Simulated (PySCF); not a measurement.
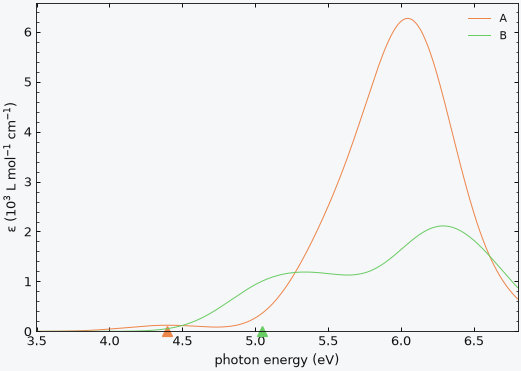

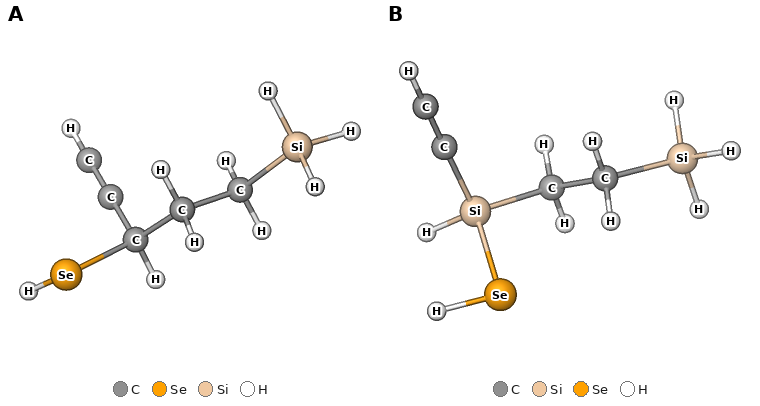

Related molecules: A is C₅H₁₀SeSi, SMILES C#C[C@H]([SeH])CC[SiH3]; B is C₄H₁₀SeSi₂, SMILES C#C[Si@H]([SeH])CC[SiH3]. Vertical TDDFT absorption, PBE0/def2-SVPD with PySCF, at a GFN2-xTB geometry (no frequency check); Gaussians of 1/e half-width 0.40 eV, triangles mark S1, and the range ends where the computed states of one molecule run out.

> How does the lowest singlet move?

A: 4.40 eV (f = 0.003, mainly HOMO → LUMO (97 %)); B: 5.05 eV (f = 0.019, mainly HOMO → LUMO (94 %)). From A to B it shifts 0.65 eV to the blue.

> And the brightest state of each within the range drawn?

A: S5 at 6.10 eV, f = 0.10; B: S5 at 6.19 eV, f = 0.03.

Caveats, for all or some of the runs: core orbitals are frozen in the response; one conformer of a flexible molecule; spin-orbit coupling is left out, and with Se it can shift these levels and split any degenerate set; states above the negative HOMO energy depend on the basis; the tight-binding geometry is rougher than a DFT one and adds to the error.

Time and hardware: of two timed runs behind this (TDDFT PBE0/def2-SVPD; inputs of 17 atoms), the shorter needed 1.7 min of wall time and the longer 1.8 min, on one thread of Arm Neoverse N1. The hosts were shared with other jobs, which can slow a run.
